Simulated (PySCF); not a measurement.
C6H8OS2Si

```xyz
18

O     4.4393    0.4402    0.2561
C     3.1462    0.0871    0.1547
C     2.5487   -0.9647    0.7817
C     1.1798   -1.0653    0.4661
C     0.7238   -0.1046   -0.3877
Si   -0.9678    0.1543   -1.1121
C    -2.3087    1.0287   -0.0756
C    -3.2951   -0.1413   -0.0837
S    -2.2936   -1.5141   -0.7848
S     2.0210    0.9692   -0.8364
H     4.6308    1.2139   -0.2861
H     3.0773   -1.6325    1.4353
H     0.5375   -1.8364    0.8526
H    -0.9167    0.5805   -2.5105
H    -1.9913    1.2648    0.9391
H    -2.7370    1.9322   -0.5039
H    -3.6587   -0.4307    0.8996
H    -4.1444    0.0251   -0.7429
```

Geometry: GFN2-xTB.

Level of theory: PBE0/pcSseg-1, SCF density, gas phase, non-relativistic in PySCF.

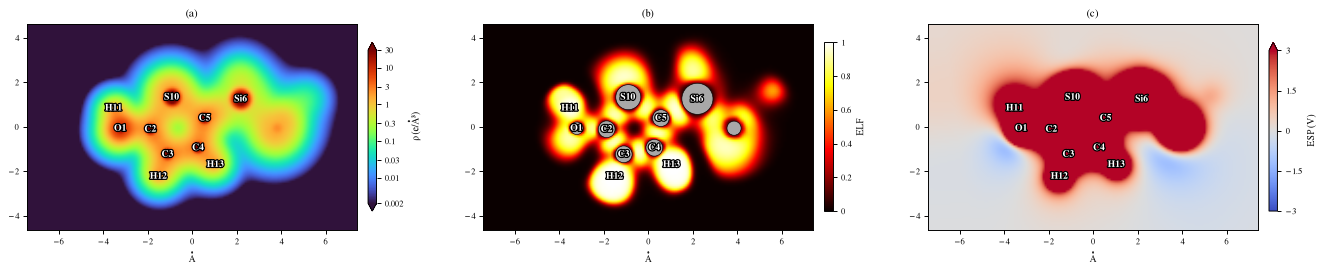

Figure 1. (a) total electron density; (b) electron localisation function; (c) molecular electrostatic potential on the plane of atoms O1, C2 and C3. Grey discs cover the atomic cores in the ELF map.

**What does the map show?**

The plane passes through O, C, Si, S and H nuclei.
C–O (1.34 Å): the density is about 2.4 e/Å³ at the midpoint, with its minimum of 2.1 e/Å³ about 0.5 Å from C; the ELF peaks at about 0.90 between the atoms; a polar covalent bond.
C–C (1.36 Å): the density is about 2.2 e/Å³ at the midpoint; the ELF peaks at about 0.95 between the atoms, as expected for localised, covalent bonding.
C–S (1.74 Å): ρ is about 1.4 e/Å³ halfway; the ELF peaks at about 0.90 between the atoms; localised, covalent bonding.
C–Si (1.86 Å): ρ at the midpoint is about 0.95 e/Å³; the ELF peaks at about 0.95 between the atoms; a covalent bond.
O–H (0.96 Å): the density is about 3.7 e/Å³ at the midpoint; the ELF climbs to about 1 towards the hydrogen, as it does in any bond to H (an ordinary covalent bond to hydrogen).
The ELF also peaks beside S9 and S10, away from the bonds: lone-pair regions.
In this plane, outside the dense part of the molecule, the potential is most negative (−1.2 V) near O1.

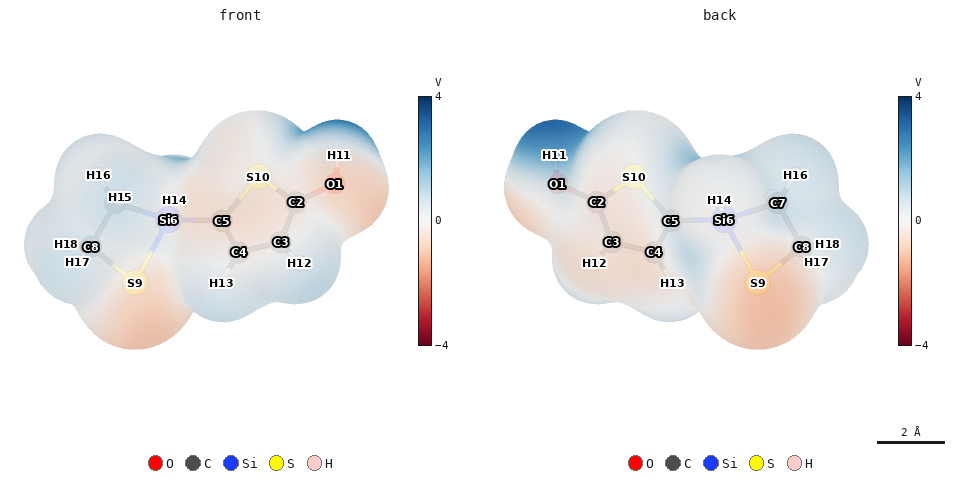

Figure 2. The molecular electrostatic potential painted on the density surface at 0.002 e/bohr³, seen from the front and from behind; the colour scale runs from red (negative) to blue (positive).

**Describe the electrostatic potential map.**

The most negative region (about −1.2 V) lies over S9, the most positive (about +3.0 V) over H11.

**How polar is the molecule by this calculation?**

Its dipole moment is 2.85 D.

Timing: the PBE0/pcSseg-1 NMR shielding run behind this (18 atoms in its input) took 58 s of wall time on one thread of Arm Neoverse V2, with a peak memory of 1.1 GiB. The host was shared, so the time is rough.
